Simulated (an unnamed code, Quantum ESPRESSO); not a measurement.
**HfO2 (001), fluorite: biaxial strain and the free axis**

A thin film takes the in-plane lattice of its substrate and is free along the normal. How do the free axis and the stress follow the misfit? The strained cell has c along the film normal; unstrained it is a = 3.5668 Å, b = 3.5668 Å, c = 5.0442 Å, α = 90.00°, β = 90.00°, γ = 90.00°, with 6 atoms. The symmetry of the cell is held, so distortions that would lower it, which this phase may prefer, aren't tested.

Calculated with the unnamed code, PBEsol, PAW files of the set soft_1, cutoff 600 eV, Fermi–Dirac smearing 0.02 eV, k-mesh 8×8×6, no spin polarisation, no spin-orbit coupling.

Relaxed positions at 0 %:

```
atom       x       y       z
  Hf  0.0000  0.0000  0.0000
  Hf  0.5000  0.5000  0.5000
   O  0.5000  0.0000  0.2500
   O  0.5000  0.0000  0.7500
   O  0.0000  0.5000  0.7500
   O  0.0000  0.5000  0.2500
```

```
ε∥ (%)   a (Å)   c (Å)  ε⊥ (%)  σ (GPa, tension positive)
    −3  3.4598  5.1074   1.253                     −21.44
    −1  3.5311  5.0640   0.392                      −6.67
     0  3.5668  5.0442   0.000                       0.00
     1  3.6025  5.0259  −0.364                       6.23
     2  3.6381  5.0087  −0.704                      12.03
     3  3.6738  4.9929  −1.017                      17.43
```

**Question.** Fit both responses and give the free strain and the stress at −2 %, a row left out above.

Least squares with y = y0 + y1 ε + y2 ε² (ε in %) gives ε⊥ = 0.001 + (−0.3783) ε + (0.0130) ε² and σ = 0.00 + (6.473) ε + (−0.223) ε² GPa. The linear terms put the ratio of free to applied strain at −0.378 and the biaxial modulus at 647 GPa.

At −2 % the free strain comes out as 0.809 %. The run itself gives 0.811 %, so the estimate misses by 0.002 %, more than the largest misfit of the fitted rows (0.001 %).

The stress comes out as −13.84 GPa. The run itself gives −13.81 GPa, so the estimate misses by 0.03 GPa; the fitted rows themselves lie up to 0.03 GPa off the law.

For a cubic crystal strained in (001), ε⊥/ε∥ = −R with R = 2C12/C11, the modulus is C11 + C12 − 2C12²/C11 = C11(1 + R/2 − R²/2), so C11 = 579 GPa and C12 = 110 GPa.

The negative ε² term means that the crystal stiffens in compression and softens in tension.

The same fit over all rows at other levels or in other programs gives the strain ratio = −0.364 with PBEsol (Quantum ESPRESSO, PseudoDojo) and −0.375 with PBEsol (Quantum ESPRESSO, GBRV).

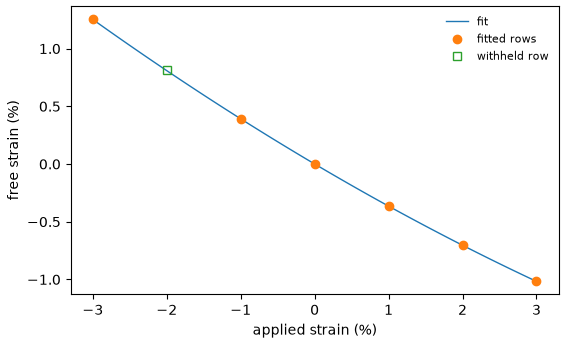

The fitted law, the rows behind it and the withheld row.

Measured cost of this study's runs, whether or not they are used above (PBEsol, HfO2), on shared hosts:

| program | run | atoms | k-mesh | cutoff | hardware | runs | wall time |
| --- | --- | --- | --- | --- | --- | --- | --- |
| unnamed code | cell relaxation | 3 | 9×9×9 | 600 eV | 4 threads of Arm Neoverse V1 | 1 | 3.3 s |
| unnamed code | cell relaxation and bands | 6 | 8×8×6 | 600 eV | 4 threads of Arm Neoverse V1 | 7 | 18 to 33 s each |

[Logs are printed without paths, hosts, clocks, repeated set-up lines and the standing remarks that a program may print on its own settings, such as how far it seeks lower states.]

[This study's Quantum ESPRESSO runs used version 7.5.]
